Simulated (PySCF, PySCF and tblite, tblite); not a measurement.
# C₆H₁₃NO: conformers and averaged spectra, part 2 of 3

PySCF and tblite. Atoms count from 0. The steps go on from the part before.

### Step 4. GFN2-xTB relaxation, conformer 5

What the job is given:

```
{"job": {"xc": "GFN2-xTB", "basis": "xTB", "kind": "relax"}, "charge": 0, "multiplicity": 1}
C     -2.298600     0.525700     0.198400
C     -1.973700    -0.512200    -0.861900
C     -0.503100    -0.463600    -1.305100
C      0.433600    -0.970400    -0.245100
O      0.422600    -2.181600     0.048800
N      1.280500    -0.081900     0.390000
C      1.334000     1.351500     0.129300
C      2.286800    -0.588600     1.326200
H     -1.711100     0.383100     1.110200
H     -2.128800     1.537900    -0.175000
H     -3.367900     0.456500     0.470900
H     -2.207300    -1.514500    -0.453400
H     -2.622000    -0.358400    -1.712400
H     -0.384000    -1.128300    -2.173900
H     -0.252400     0.543400    -1.670200
H      0.339100     1.748900    -0.071400
H      1.993700     1.525800    -0.718600
H      1.723800     1.867400     1.009800
H      2.127800    -0.115900     2.302100
H      2.225700    -1.675600     1.452700
H      3.272100    -0.331800     0.948500
```

Log:

```text
step      E/eV     max force
  0    -720.44560    2.048
  1    -720.50018    1.911
  2    -720.52720    0.351
  3    -720.53624    0.308
  4    -720.54722    0.227
  5    -720.55131    0.218
  6    -720.55563    0.140
  7    -720.55805    0.128
  8    -720.55943    0.082
  9    -720.56006    0.065
 10    -720.56067    0.072
 11    -720.56141    0.078
 12    -720.56218    0.075
 13    -720.56279    0.068
 14    -720.56322    0.052
 15    -720.56359    0.051
 16    -720.56392    0.043
 17    -720.56415    0.032
 18    -720.56415    0.032
 19    -720.56425    0.028
 20    -720.56446    0.025
 21    -720.56453    0.026
 22    -720.56470    0.032
 23    -720.56482    0.032
 24    -720.56496    0.033
 25    -720.56508    0.030
 26    -720.56517    0.021
 27    -720.56525    0.021
 28    -720.56535    0.029
 29    -720.56546    0.032
 30    -720.56559    0.026
 31    -720.56572    0.026
 32    -720.56586    0.030
 33    -720.56598    0.026
 34    -720.56609    0.020
 35    -720.56619    0.023
 36    -720.56632    0.027
 37    -720.56646    0.023
 38    -720.56656    0.019
 39    -720.56662    0.017
 40    -720.56667    0.015
 41    -720.56672    0.017
 42    -720.56680    0.023
 43    -720.56689    0.022
 44    -720.56698    0.023
 45    -720.56710    0.025
 46    -720.56724    0.029
 47    -720.56741    0.027
 48    -720.56759    0.027
 49    -720.56776    0.034
 50    -720.56790    0.028
 51    -720.56800    0.018
 52    -720.56808    0.015
 53    -720.56814    0.018
 54    -720.56819    0.018
 55    -720.56824    0.015
 56    -720.56827    0.013
 57    -720.56830    0.012
 58    -720.56833    0.014
 59    -720.56837    0.015
 60    -720.56842    0.022
 61    -720.56848    0.020
 62    -720.56854    0.017
 63    -720.56859    0.013
 64    -720.56863    0.012
 65    -720.56866    0.012
 66    -720.56868    0.013
 67    -720.56871    0.013
 68    -720.56874    0.011
 69    -720.56878    0.013
 70    -720.56882    0.016
 71    -720.56885    0.014
 72    -720.56889    0.013
 73    -720.56892    0.014
 74    -720.56897    0.015
 75    -720.56901    0.015
 76    -720.56906    0.014
 77    -720.56910    0.016
 78    -720.56914    0.017
 79    -720.56919    0.017
 80    -720.56923    0.016
 81    -720.56926    0.012
 82    -720.56928    0.009
 83    -720.56930    0.009
 84    -720.56932    0.008
 85    -720.56933    0.007
 86    -720.56934    0.007
 87    -720.56935    0.008
 88    -720.56937    0.011
 89    -720.56939    0.014
 90    -720.56942    0.017
 91    -720.56945    0.015
 92    -720.56949    0.013
 93    -720.56953    0.014
 94    -720.56957    0.017
 95    -720.56961    0.017
 96    -720.56965    0.011
 97    -720.56968    0.013
 98    -720.56972    0.012
 99    -720.56976    0.015
100    -720.56980    0.015
101    -720.56984    0.016
102    -720.56989    0.017
103    -720.56992    0.020
104    -720.56997    0.019
105    -720.57001    0.015
106    -720.57004    0.012
107    -720.57006    0.009
108    -720.57007    0.007
109    -720.57008    0.007
110    -720.57009    0.005
111    -720.57010    0.005
112    -720.57010    0.005
113    -720.57011    0.006
114    -720.57012    0.007
115    -720.57012    0.008
116    -720.57014    0.008
117    -720.57015    0.007
118    -720.57016    0.008
119    -720.57017    0.006
120    -720.57018    0.007
121    -720.57018    0.009
122    -720.57019    0.006
123    -720.57020    0.005
124    -720.57020    0.006
125    -720.57021    0.007
126    -720.57022    0.009
127    -720.57023    0.009
128    -720.57025    0.009
129    -720.57026    0.009
130    -720.57029    0.011
131    -720.57031    0.012
132    -720.57034    0.013
133    -720.57036    0.010
134    -720.57038    0.008
135    -720.57038    0.006
136    -720.57039    0.005
137    -720.57039    0.006
138    -720.57040    0.006
139    -720.57040    0.005
140    -720.57041    0.003
```

The energy fell by 0.125 eV, and the atoms moved 0.15 Å (root mean square).

### Step 5. Shieldings, conformer 1: WP04/pcSseg-1

What the job is given:

```
{"job": {"xc": "WP04", "basis": "pcSseg-1", "kind": "nmr", "pop": true}, "charge": 0, "multiplicity": 1}
C      3.271794    -0.272920     0.132267
C      2.019492     0.519259     0.481845
C      0.754020    -0.191771     0.009462
C     -0.490200     0.593818     0.385658
O     -0.446380     1.608814     1.054275
N     -1.666515     0.084600    -0.063989
C     -1.773556    -1.086612    -0.899209
C     -2.892038     0.805992     0.196183
H      3.349333    -0.414733    -0.944123
H      4.160570     0.252431     0.472573
H      3.251452    -1.252798     0.605563
H      1.959334     0.666931     1.560822
H      2.062999     1.507654     0.021989
H      0.783982    -0.324193    -1.074615
H      0.698133    -1.182565     0.468692
H     -2.816931    -1.394504    -0.935254
H     -1.187629    -1.913589    -0.497209
H     -1.438097    -0.886172    -1.922143
H     -3.345743     1.144230    -0.738511
H     -3.601981     0.172089     0.731846
H     -2.644756     1.669866     0.810023
```

Log:

```text
coarse grid: 16728 points
cycle   1  E = -374.9045406080  dE =  8.535e-01  |g| = 1.221e+00  |ddm| = 4.000e+00
cycle   2  E = -373.7484454578  dE =  1.156e+00  |g| = 2.568e+00  |ddm| = 4.077e+00
cycle   3  E = -375.1392255711  dE = -1.391e+00  |g| = 5.244e-01  |ddm| = 3.646e+00
cycle   4  E = -375.1967674904  dE = -5.754e-02  |g| = 1.780e-01  |ddm| = 5.207e-01
cycle   5  E = -375.2022871145  dE = -5.520e-03  |g| = 7.809e-02  |ddm| = 1.420e-01
cycle   6  E = -375.2035231656  dE = -1.236e-03  |g| = 1.541e-02  |ddm| = 5.754e-02
cycle   7  E = -375.2035733407  dE = -5.018e-05  |g| = 3.911e-03  |ddm| = 1.339e-02
cycle   8  E = -375.2035766794  dE = -3.339e-06  |g| = 9.569e-04  |ddm| = 4.126e-03
final grid: 159288 points
cycle   9  E = -375.2901264721  dE = -9.789e-05  |g| = 1.190e-02  |ddm| = 4.840e-02
cycle  10  E = -375.2900668358  dE =  5.964e-05  |g| = 2.064e-02  |ddm| = 2.330e-02
cycle  11  E = -375.2901542337  dE = -8.740e-05  |g| = 5.499e-03  |ddm| = 1.750e-02
cycle  12  E = -375.2901601481  dE = -5.914e-06  |g| = 3.350e-04  |ddm| = 4.000e-03
cycle  13  E = -375.2901601688  dE = -2.067e-08  |g| = 1.860e-04  |ddm| = 5.351e-04
cycle  14  E = -375.2901601769  dE = -8.125e-09  |g| = 3.647e-05  |ddm| = 1.900e-04
cycle  15  E = -375.2901601772  dE = -2.851e-10  |g| = 1.077e-05  |ddm| = 3.668e-05
converged SCF energy = -375.2901601772

GIAO shielding tensors (ppm)
atom      isotropic    diamagn.    paramagn.     s11        s22        s33       span
  0 C      157.556     245.936     -88.380    148.426    150.570    173.672     25.246
  1 C      149.902     246.389     -96.486    140.955    151.431    157.321     16.366
  2 C      134.795     258.501    -123.706    118.268    125.504    160.612     42.344
  3 C       -0.683     254.256    -254.939    -85.801      8.246     75.506    161.306
  4 O      -81.192     406.137    -487.329   -387.142   -191.063    334.629    721.771
  5 N      133.049     335.714    -202.665     24.411    150.877    223.858    199.447
  6 C      136.509     248.344    -111.836    117.728    122.795    169.003     51.274
  7 C      138.118     244.043    -105.925    115.866    127.890    170.599     54.733
  8 H       31.165      29.995       1.170     27.257     29.645     36.595      9.338
  9 H       30.728      25.800       4.928     26.437     28.217     37.530     11.093
 10 H       31.165      29.775       1.390     27.365     29.535     36.593      9.228
 11 H       30.149      32.264      -2.115     25.208     30.394     34.844      9.635
 12 H       30.380      32.455      -2.075     25.688     30.454     34.998      9.310
 13 H       30.142      37.578      -7.436     25.478     31.274     33.672      8.194
 14 H       30.020      36.836      -6.816     25.580     31.393     33.088      7.508
 15 H       29.416      30.001      -0.585     24.886     28.611     34.749      9.863
 16 H       28.950      33.364      -4.414     24.829     28.683     33.336      8.507
 17 H       29.005      32.415      -3.410     25.470     27.056     34.488      9.018
 18 H       29.727      28.755       0.972     25.389     27.745     36.046     10.657
 19 H       29.778      28.603       1.175     25.367     27.920     36.049     10.682
 20 H       27.239      30.432      -3.193     21.936     28.291     31.489      9.553
```

Wall time 2.2 min (1 thread of Intel Xeon at 2.50GHz, shared host); peak memory 1 GiB.

Key values: HOMO -8.01 eV, LUMO -1.23 eV; dipole 3.86 D.

Orbitals, density, ELF and potential are computed afterwards from the orbital file.

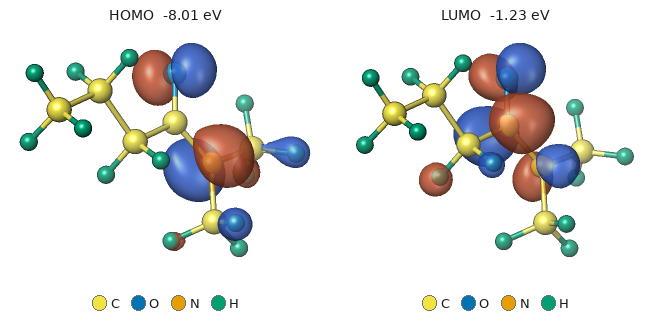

WP04/pcSseg-1 orbitals near the gap, drawn at the value that encloses 70 % of each; the two colours are the two signs.

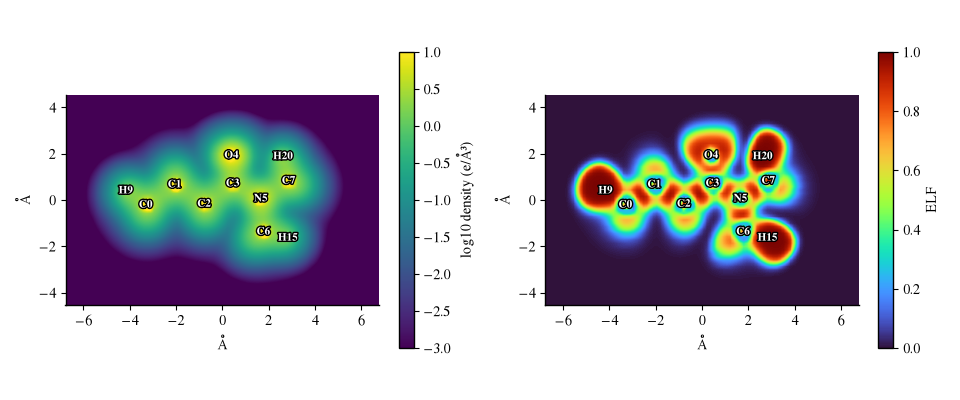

Density (left) and ELF (right) in a plane through or near 11 of the atoms.

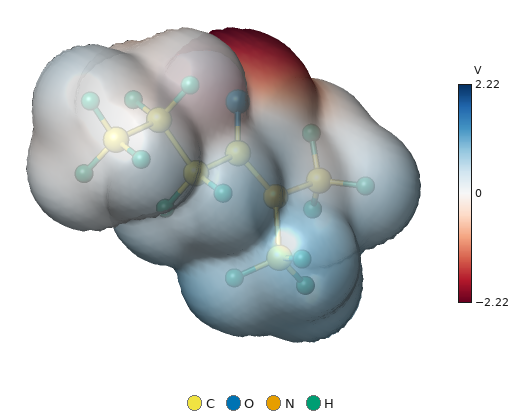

The potential that a unit positive charge feels on the 0.002 e/bohr³ surface, from -2.22 V near O4 to 1.04 V near H15.

### Step 6. Single-point energy, conformer 1: B3LYP/def2-SVP

Changed since step 5:

```diff
@@ -1,2 +1,2 @@
-{"job": {"xc": "WP04", "basis": "pcSseg-1", "kind": "nmr", "pop": true}, "charge": 0, "multiplicity": 1}
+{"job": {"xc": "B3LYP", "basis": "def2-SVP", "kind": "sp"}, "charge": 0, "multiplicity": 1}
 C      3.271794    -0.272920     0.132267
```

Log:

```text
coarse grid: 16728 points
cycle   1  E = -365.9332816611  dE =  9.034e-01  |g| = 9.149e-01  |ddm| = 4.595e+00
cycle   2  E = -365.2436406020  dE =  6.896e-01  |g| = 2.029e+00  |ddm| = 4.497e+00
cycle   3  E = -366.0991069507  dE = -8.555e-01  |g| = 2.560e-01  |ddm| = 3.688e+00
cycle   4  E = -366.1134669082  dE = -1.436e-02  |g| = 9.733e-02  |ddm| = 3.555e-01
cycle   5  E = -366.1154708862  dE = -2.004e-03  |g| = 2.883e-02  |ddm| = 9.387e-02
cycle   6  E = -366.1156439872  dE = -1.731e-04  |g| = 7.351e-03  |ddm| = 2.831e-02
cycle   7  E = -366.1156550801  dE = -1.109e-05  |g| = 1.763e-03  |ddm| = 7.413e-03
cycle   8  E = -366.1156557597  dE = -6.796e-07  |g| = 5.202e-04  |ddm| = 2.776e-03
final grid: 159288 points
cycle   9  E = -366.1883220712  dE = -6.082e-05  |g| = 6.883e-03  |ddm| = 4.296e-02
cycle  10  E = -366.1883110835  dE =  1.099e-05  |g| = 9.803e-03  |ddm| = 1.633e-02
cycle  11  E = -366.1883329800  dE = -2.190e-05  |g| = 2.687e-03  |ddm| = 1.143e-02
cycle  12  E = -366.1883344330  dE = -1.453e-06  |g| = 1.922e-04  |ddm| = 3.004e-03
cycle  13  E = -366.1883344389  dE = -5.916e-09  |g| = 1.100e-04  |ddm| = 2.994e-04
cycle  14  E = -366.1883344416  dE = -2.664e-09  |g| = 2.455e-05  |ddm| = 1.182e-04
cycle  15  E = -366.1883344417  dE = -1.133e-10  |g| = 9.307e-06  |ddm| = 3.383e-05
converged SCF energy = -366.1883344417
```

It took 41 s on 1 thread of Intel Xeon at 2.50GHz, shared host; peak memory 0.73 GiB.

Key values: HOMO -6.45 eV, LUMO 0.93 eV; dipole 3.55 D.

### Step 7. Shieldings, conformer 2: WP04/pcSseg-1

What the job is given:

```
{"job": {"xc": "WP04", "basis": "pcSseg-1", "kind": "nmr", "pop": false}, "charge": 0, "multiplicity": 1}
C      2.756328    -0.593826    -0.288420
C      2.165127     0.645953     0.370454
C      0.702968     0.436382     0.762943
C     -0.207725     0.414145    -0.454843
O      0.171643     0.726919    -1.567117
N     -1.492437     0.040290    -0.220572
C     -2.001116    -0.354652     1.070316
C     -2.408304    -0.071520    -1.333728
H      3.797881    -0.424255    -0.550338
H      2.705515    -1.449873     0.382843
H      2.207282    -0.826902    -1.196562
H      2.741294     0.898762     1.263713
H      2.223288     1.483457    -0.325928
H      0.599290    -0.499697     1.315061
H      0.376675     1.253463     1.412647
H     -1.683177     0.339124     1.848679
H     -1.672985    -1.363146     1.343661
H     -3.089212    -0.348480     1.032777
H     -2.751504    -1.102735    -1.447126
H     -3.272348     0.579985    -1.185548
H     -1.877401     0.233550    -2.233384
```

Log:

```text
coarse grid: 16728 points
cycle   1  E = -374.9040411469  dE =  8.567e-01  |g| = 1.222e+00  |ddm| = 3.983e+00
cycle   2  E = -373.6968835760  dE =  1.207e+00  |g| = 2.603e+00  |ddm| = 4.276e+00
cycle   3  E = -375.1389597467  dE = -1.442e+00  |g| = 5.247e-01  |ddm| = 3.874e+00
cycle   4  E = -375.1959999576  dE = -5.704e-02  |g| = 1.864e-01  |ddm| = 5.277e-01
cycle   5  E = -375.2022855454  dE = -6.286e-03  |g| = 7.577e-02  |ddm| = 1.507e-01
cycle   6  E = -375.2034191337  dE = -1.134e-03  |g| = 1.777e-02  |ddm| = 5.650e-02
cycle   7  E = -375.2034873612  dE = -6.823e-05  |g| = 3.654e-03  |ddm| = 1.559e-02
cycle   8  E = -375.2034900397  dE = -2.679e-06  |g| = 1.082e-03  |ddm| = 3.608e-03
final grid: 159288 points
cycle   9  E = -375.2891520193  dE = -1.002e-04  |g| = 1.221e-02  |ddm| = 5.028e-02
cycle  10  E = -375.2890908873  dE =  6.113e-05  |g| = 2.096e-02  |ddm| = 2.343e-02
cycle  11  E = -375.2891813709  dE = -9.048e-05  |g| = 5.638e-03  |ddm| = 1.768e-02
cycle  12  E = -375.2891875606  dE = -6.190e-06  |g| = 3.096e-04  |ddm| = 4.067e-03
cycle  13  E = -375.2891875785  dE = -1.791e-08  |g| = 1.626e-04  |ddm| = 4.652e-04
cycle  14  E = -375.2891875847  dE = -6.190e-09  |g| = 3.762e-05  |ddm| = 1.780e-04
cycle  15  E = -375.2891875850  dE = -3.279e-10  |g| = 7.468e-06  |ddm| = 3.882e-05
converged SCF energy = -375.2891875850

GIAO shielding tensors (ppm)
atom      isotropic    diamagn.    paramagn.     s11        s22        s33       span
  0 C      157.485     248.224     -90.738    142.982    155.507    173.967     30.985
  1 C      151.089     247.794     -96.704    143.777    150.715    158.776     15.000
  2 C      136.692     257.258    -120.566    126.540    128.922    154.614     28.074
  3 C       -0.302     255.157    -255.459    -85.621      8.893     75.821    161.441
  4 O      -75.570     406.962    -482.532   -372.736   -194.321    340.348    713.084
  5 N      131.641     336.079    -204.438     22.244    150.414    222.266    200.023
  6 C      136.410     247.598    -111.189    117.453    123.107    168.668     51.215
  7 C      138.039     245.331    -107.292    115.627    127.909    170.580     54.953
  8 H       30.965      26.967       3.998     26.875     28.030     37.992     11.117
  9 H       31.550      31.305       0.246     27.739     29.840     37.071      9.332
 10 H       30.488      33.071      -2.584     25.744     31.357     34.362      8.618
 11 H       30.718      29.400       1.318     25.801     29.459     36.893     11.092
 12 H       29.782      31.775      -1.994     26.397     28.384     34.564      8.166
 13 H       30.254      37.247      -6.993     25.610     31.379     33.773      8.163
 14 H       29.769      34.197      -4.429     24.812     30.419     34.074      9.262
 15 H       28.949      32.227      -3.278     24.828     28.571     33.448      8.619
 16 H       28.972      32.363      -3.392     25.239     27.194     34.482      9.243
 17 H       29.428      29.608      -0.180     24.899     28.538     34.845      9.945
 18 H       29.713      29.947      -0.234     25.457     27.725     35.957     10.500
 19 H       29.771      28.759       1.012     25.371     27.851     36.091     10.720
 20 H       27.210      31.110      -3.900     21.899     28.370     31.360      9.461
```

Wall time 95 s (1 thread of Intel Xeon at 2.50GHz, shared host); peak memory 0.91 GiB.

In short: HOMO -8.04 eV, LUMO -1.29 eV; dipole 3.87 D.

### Step 8. Single-point energy, conformer 2: B3LYP/def2-SVP

Changed since step 7:

```diff
@@ -1,2 +1,2 @@
-{"job": {"xc": "WP04", "basis": "pcSseg-1", "kind": "nmr", "pop": false}, "charge": 0, "multiplicity": 1}
+{"job": {"xc": "B3LYP", "basis": "def2-SVP", "kind": "sp"}, "charge": 0, "multiplicity": 1}
 C      2.756328    -0.593826    -0.288420
```

Log:

```text
coarse grid: 16728 points
cycle   1  E = -365.9352675043  dE =  9.047e-01  |g| = 9.119e-01  |ddm| = 4.596e+00
cycle   2  E = -365.2372165444  dE =  6.981e-01  |g| = 2.035e+00  |ddm| = 4.620e+00
cycle   3  E = -366.1000160641  dE = -8.628e-01  |g| = 2.556e-01  |ddm| = 3.836e+00
cycle   4  E = -366.1142059706  dE = -1.419e-02  |g| = 9.912e-02  |ddm| = 3.556e-01
cycle   5  E = -366.1163213249  dE = -2.115e-03  |g| = 2.687e-02  |ddm| = 9.501e-02
cycle   6  E = -366.1164667762  dE = -1.455e-04  |g| = 8.087e-03  |ddm| = 2.722e-02
cycle   7  E = -366.1164804857  dE = -1.371e-05  |g| = 1.588e-03  |ddm| = 8.149e-03
cycle   8  E = -366.1164809966  dE = -5.109e-07  |g| = 5.298e-04  |ddm| = 2.527e-03
final grid: 159288 points
cycle   9  E = -366.1884332274  dE = -6.411e-05  |g| = 7.102e-03  |ddm| = 4.800e-02
cycle  10  E = -366.1884217282  dE =  1.150e-05  |g| = 1.006e-02  |ddm| = 1.644e-02
cycle  11  E = -366.1884448346  dE = -2.311e-05  |g| = 2.724e-03  |ddm| = 1.160e-02
cycle  12  E = -366.1884463212  dE = -1.487e-06  |g| = 1.869e-04  |ddm| = 3.045e-03
cycle  13  E = -366.1884463272  dE = -5.982e-09  |g| = 9.753e-05  |ddm| = 2.833e-04
cycle  14  E = -366.1884463292  dE = -2.069e-09  |g| = 2.657e-05  |ddm| = 1.100e-04
cycle  15  E = -366.1884463294  dE = -1.439e-10  |g| = 8.178e-06  |ddm| = 3.221e-05
converged SCF energy = -366.1884463294
```

Run time: 37 s. Hardware: 1 thread of Intel Xeon at 2.50GHz, shared host; peak memory 0.74 GiB.

This run: HOMO -6.50 eV, LUMO 0.84 eV; dipole 3.59 D.

### Step 9. Shieldings, conformer 3: WP04/pcSseg-1

What the job is given:

```
{"job": {"xc": "WP04", "basis": "pcSseg-1", "kind": "nmr", "pop": false}, "charge": 0, "multiplicity": 1}
C      3.045855     0.279830     0.156799
C      1.660950    -0.354666     0.201458
C      0.653779     0.553936     0.913398
C     -0.703448    -0.117827     1.025115
O     -1.042356    -0.666339     2.058369
N     -1.513893    -0.105775    -0.062291
C     -2.789676    -0.782841     0.011866
C     -1.239316     0.481516    -1.347966
H      3.407885     0.474312     1.163618
H      3.751945    -0.381420    -0.339990
H      3.019361     1.223501    -0.384988
H      1.324086    -0.565625    -0.815674
H      1.711208    -1.304530     0.737066
H      0.996741     0.724197     1.935486
H      0.586205     1.521815     0.415032
H     -2.888723    -1.211519     1.006619
H     -2.841694    -1.577872    -0.735847
H     -3.604623    -0.076541    -0.163115
H     -2.078363     1.119008    -1.641685
H     -0.338228     1.084139    -1.334210
H     -1.126615    -0.300358    -2.106558
```

Log:

```text
coarse grid: 16728 points
cycle   1  E = -374.9058007197  dE =  8.542e-01  |g| = 1.220e+00  |ddm| = 3.975e+00
cycle   2  E = -373.7478847568  dE =  1.158e+00  |g| = 2.569e+00  |ddm| = 4.091e+00
cycle   3  E = -375.1384853927  dE = -1.391e+00  |g| = 5.243e-01  |ddm| = 3.674e+00
cycle   4  E = -375.1960344037  dE = -5.755e-02  |g| = 1.813e-01  |ddm| = 5.235e-01
cycle   5  E = -375.2018903151  dE = -5.856e-03  |g| = 7.725e-02  |ddm| = 1.449e-01
cycle   6  E = -375.2030911822  dE = -1.201e-03  |g| = 1.578e-02  |ddm| = 5.646e-02
cycle   7  E = -375.2031429159  dE = -5.173e-05  |g| = 4.275e-03  |ddm| = 1.357e-02
cycle   8  E = -375.2031470064  dE = -4.091e-06  |g| = 9.974e-04  |ddm| = 4.274e-03
final grid: 159288 points
cycle   9  E = -375.2889051382  dE = -8.622e-05  |g| = 1.259e-02  |ddm| = 4.295e-02
cycle  10  E = -375.2888280493  dE =  7.709e-05  |g| = 2.300e-02  |ddm| = 2.496e-02
cycle  11  E = -375.2889362579  dE = -1.082e-04  |g| = 5.594e-03  |ddm| = 1.899e-02
cycle  12  E = -375.2889423955  dE = -6.138e-06  |g| = 3.582e-04  |ddm| = 3.994e-03
cycle  13  E = -375.2889424201  dE = -2.462e-08  |g| = 1.905e-04  |ddm| = 5.588e-04
cycle  14  E = -375.2889424287  dE = -8.616e-09  |g| = 3.324e-05  |ddm| = 1.894e-04
cycle  15  E = -375.2889424290  dE = -2.578e-10  |g| = 6.022e-06  |ddm| = 3.329e-05
converged SCF energy = -375.2889424290

GIAO shielding tensors (ppm)
atom      isotropic    diamagn.    paramagn.     s11        s22        s33       span
  0 C      156.565     245.794     -89.229    146.209    149.368    174.116     27.907
  1 C      148.302     250.716    -102.414    137.567    148.343    158.995     21.428
  2 C      133.180     255.700    -122.520    111.702    132.001    155.837     44.135
  3 C        0.459     252.436    -251.977    -86.466     10.079     77.763    164.228
  4 O      -86.042     404.215    -490.258   -366.474   -193.442    301.789    668.263
  5 N      130.508     334.799    -204.290     25.278    155.746    210.501    185.223
  6 C      138.914     244.343    -105.429    112.281    132.397    172.064     59.783
  7 C      135.161     249.882    -114.720    116.855    119.363    169.265     52.410
  8 H       30.996      28.306       2.690     27.007     29.284     36.696      9.689
  9 H       30.753      27.471       3.282     26.672     27.996     37.592     10.920
 10 H       31.130      30.251       0.878     27.165     29.842     36.382      9.217
 11 H       30.619      36.162      -5.543     25.756     31.382     34.718      8.963
 12 H       30.404      33.128      -2.724     26.050     30.405     34.757      8.707
 13 H       29.819      33.100      -3.281     25.979     29.709     33.770      7.791
 14 H       29.715      35.985      -6.269     26.674     31.049     31.424      4.751
 15 H       27.135      30.221      -3.086     21.898     28.004     31.502      9.604
 16 H       29.923      29.638       0.285     25.598     28.086     36.085     10.487
 17 H       29.908      27.974       1.934     25.529     27.891     36.303     10.774
 18 H       29.269      30.702      -1.433     25.316     27.281     35.210      9.893
 19 H       28.797      35.151      -6.354     24.311     30.223     31.856      7.545
 20 H       29.182      32.792      -3.611     26.308     26.557     34.679      8.371
```

Run time: 98 s. Hardware: 1 thread of Intel Xeon at 2.50GHz, shared host; peak memory 0.91 GiB.

In short: HOMO -8.02 eV, LUMO -1.28 eV; dipole 3.99 D.

(Part 2 of 3 ends here.)
